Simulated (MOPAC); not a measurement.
# C2HF2Si (SMILES [C]#C[SiH](F)F) at PM7-HH

Aim: the vertical ionisation energy of C2HF2Si at PM7-HH, from 2 runs. 

The results are computed with MOPAC 23.2.5.

8 further runs of the same task are left out: 8 set aside as unsound or not needed.

**1. The molecule**

C2HF2Si has 6 atoms, charge 0, and is taken as a doublet. SMILES: `[C]#C[SiH](F)F`. Geometry: optimised at PM7-HH.

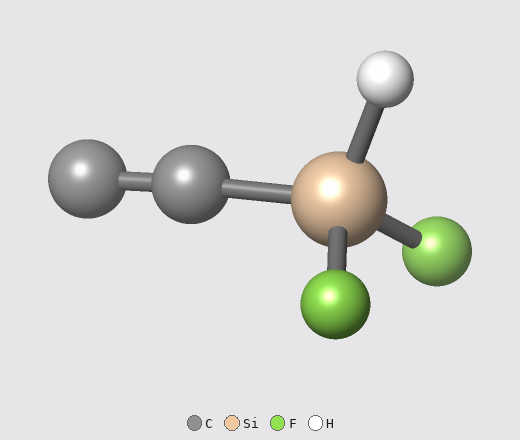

The structure, seen from a chosen angle (carbon grey, silicon light orange, fluorine green, hydrogen white).

**2. Vibrational wavenumbers at PM7-HH**

mol.mop reads:

```
doublet thermo(200,600,200) force uhf pm7-hh aux(precision=9) threads=1
frequencies of C2HF2Si

C      0.840487 +1    -2.058105 +1     0.986696 +1
C      0.417166 +1    -1.019365 +1     0.542166 +1
Si    -0.179035 +1     0.438984 +1    -0.165550 +1
F     -1.441350 +1     0.132527 +1    -1.046517 +1
F      0.874300 +1     1.015248 +1    -1.176536 +1
H     -0.509910 +1     1.455445 +1     0.844280 +1
```

The run is started by

```
mopac mol.mop
```

mol.out (excerpt; [...] marks lines left out):

```text
MOPAC v23.2.5
PM7-HH CALCULATION RESULTS
[...]
           Empirical Formula: C2 H Si F2  =     6 atoms
      MOLECULAR POINT GROUP   :   Cs
[...]
 DIPOLE           X         Y         Z       TOTAL
 POINT-CHG.    -1.153    -3.160    -0.109     3.365
 HYBRID        -0.436     1.353     0.047     1.422
 SUM           -1.590    -1.806    -0.062     2.407
          GRADIENT NORM =   0.11734
[...]
          ZERO POINT ENERGY      14.431 KCAL/MOL
[...]
 FREQUENCY           145.34         Si3 -- H 6         +23.2% (125.9%)      0.0%
[...]
 FREQUENCY           184.71         C 2 -- Si3         +43.2% (216.0%)     30.4%
[...]
 FREQUENCY           889.75         Si3 -- F 4         +36.2% ( 76.5%)     75.9%
[...]
 FREQUENCY           935.00         Si3 -- F 5         +36.2% ( 78.8%)     86.2%
[...]
 FREQUENCY          2304.13         Si3 -- H 6         +99.3% ( 99.9%)    100.0%
[...]
 FREQUENCY          2382.98         C 1 -- C 2         +77.2% ( 99.9%)    100.0%
[...]
   TEMP. (K)   PARTITION FUNCTION   H.O.F.    ENTHALPY  HEAT CAPACITY ENTROPY
                                   KCAL/MOL   CAL/MOLE    CAL/K/MOL  CAL/K/MOL
 298.00  VIB.     0.7212D+01                  1716.8132    11.7516     9.6874
         ROT.     0.1120D+06                   888.2803     2.9808    26.0842
         INT.     0.8076D+06                  2605.0935    14.7324    35.7716
         TRA.     0.8408D+27                  1480.4672     4.9680    39.4383
         TOT.                      -66.540    4085.5607    19.7004    75.2099
 200.00  VIB.     0.2834D+01                   728.4777     8.2448     5.7123
         ROT.     0.6157D+05                   596.1613     2.9808    24.8955
[...]
           FORCE CONSTANT IN CARTESIAN COORDINATES (Millidynes/A)
    ATOM   CHEMICAL       X               Y               Z
   NUMBER   SYMBOL  FORCE CONSTANT  FORCE CONSTANT  FORCE CONSTANT
      1       C       19.789262        0.140750        0.145535
      2       C       22.149960        0.756633        0.787080
      3      Si        5.675815        6.235503        7.147895
      4       F        0.897527        1.651431        3.775554
      5       F        0.893001        1.960799        3.470712
      6       H        0.782859        2.588162        0.334364
[...]
 * JOB ENDED NORMALLY *
[...]
```

Run time: 0.16 s. Hardware: 1 thread of AMD EPYC 7B13 (Zen 3), shared host.

**3. The singlet cation: a single-point energy at PM7-HH**

c2hf2si.mop reads:

```
PM7-HH 1SCF CHARGE=1 DISP SINGLET THREADS=1 AUX(PRECISION=6)
C2HF2Si energy

C 0.840487 1 -2.058105 1 0.986696 1
C 0.417166 1 -1.019365 1 0.542166 1
Si -0.179035 1 0.438984 1 -0.165550 1
F -1.441350 1 0.132527 1 -1.046517 1
F 0.874300 1 1.015248 1 -1.176536 1
H -0.509910 1 1.455445 1 0.844280 1
```

The run is started by

```
mopac c2hf2si.mop
```

c2hf2si.out (excerpt; [...] marks lines left out):

```text
MOPAC v23.2.5
PM7-HH CALCULATION RESULTS
[...]
           Empirical Formula: C2 H Si F2  =     6 atoms
      MOLECULAR POINT GROUP   :   Cs
[...]
     SCF FIELD WAS ACHIEVED
[...]
     *    WARNING - An energy term is incorrect or missing!
     *    FINAL HEAT OF FORMATION     =    214.17631 KCAL/MOL
     *    SUM OF CONTRIBUTIONS TO HoF =    202.17630 KCAL/MOL
     *                     DIFFERENCE =     12.00000 KCAL/MOL
          TOTAL ENERGY            =      -1279.47465 EV
          ELECTRONIC ENERGY       =      -2892.60604 EV
          CORE-CORE REPULSION     =       1613.13139 EV
          COSMO AREA              =        114.61 SQUARE ANGSTROMS
          COSMO VOLUME            =        101.33 CUBIC ANGSTROMS
          IONIZATION POTENTIAL    =         18.667276 EV
          HOMO LUMO ENERGIES (EV) =        -18.667-11.221
          NO. OF FILLED LEVELS    =         13
          MOLECULAR WEIGHT        =         91.1122         POINT GROUP:  Cs
[...]
                             CARTESIAN COORDINATES
   1    C        0.840487000    -2.058105000     0.986696000
   2    C        0.417166000    -1.019365000     0.542166000
   3   Si       -0.179035000     0.438984000    -0.165550000
   4    F       -1.441350000     0.132527000    -1.046517000
   5    F        0.874300000     1.015248000    -1.176536000
   6    H       -0.509910000     1.455445000     0.844280000
           Empirical Formula: C2 H Si F2  =     6 atoms
      MOLECULAR POINT GROUP   :   Cs
[...]
              NET ATOMIC CHARGES AND DIPOLE CONTRIBUTIONS
  ATOM NO.   TYPE          CHARGE      No. of ELECS.   s-Pop       p-Pop       d-Pop
    1          C           0.542722        3.4573     1.13593     2.32135
    2          C           0.055389        3.9446     1.21731     2.72730
    3         Si           0.634196        3.3658     0.83570     2.23789     0.29221
    4          F          -0.213018        7.2130     1.92448     5.28854
    5          F          -0.213123        7.2131     1.92449     5.28863
    6          H           0.193834        0.8062     0.80617
 DIPOLE           X         Y         Z       TOTAL
 POINT-CHG.     1.925    -4.047     6.732     8.087
 HYBRID         1.043    -2.746    -0.077     2.938
 SUM            2.968    -6.793     6.655     9.962
[...]
 * JOB ENDED NORMALLY *
[...]
```

Run time: 0.04 s. Hardware: 1 thread of AMD EPYC 7B13 (Zen 3), shared host.

**4. What came out**

At PM7-HH:

| quantity | value |
| --- | --- |
| run 2, PM7-HH: heat of formation | -66.5 kcal/mol |
| run 2, PM7-HH: lowest harmonic wavenumber | 145 cm⁻¹ |
| run 2, PM7-HH: highest harmonic wavenumber | 2383 cm⁻¹ |
| run 2, PM7-HH: zero-point energy | 60.4 kJ/mol |
| singlet cation: total energy | -47.01983 Eh |
| singlet cation: HOMO energy | -18.67 eV |
| singlet cation: LUMO energy | -11.22 eV |
| singlet cation: HOMO–LUMO gap | 7.45 eV |
| singlet cation: dispersion energy | -0.83 kJ/mol |
| singlet cation: heat of formation | 214.2 kcal/mol |
| vertical ionisation energy (to the singlet cation) | 12.173 eV |

In words: Removing an electron at fixed nuclei costs 12.17 eV (1175 kJ/mol). Only the singlet of the ionised species was computed; a triplet could lie lower. All 12 modes (run 2, PM7-HH) are real, so the shape is a minimum at this level.
